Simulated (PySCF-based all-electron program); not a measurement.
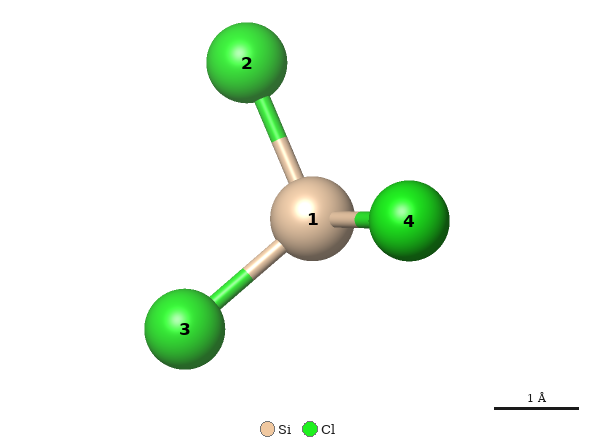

Source: calculation with PySCF-based all-electron program.

The atoms are numbered. State: neutral, doublet. Geometry: a fixed input geometry, not necessarily a minimum.

Which atoms are bonded, and how long are the bonds?

```
   bond  length (Å)   order
Si1–Cl2       2.040  single
Si1–Cl3       2.040  single
Si1–Cl4       2.040  single
```
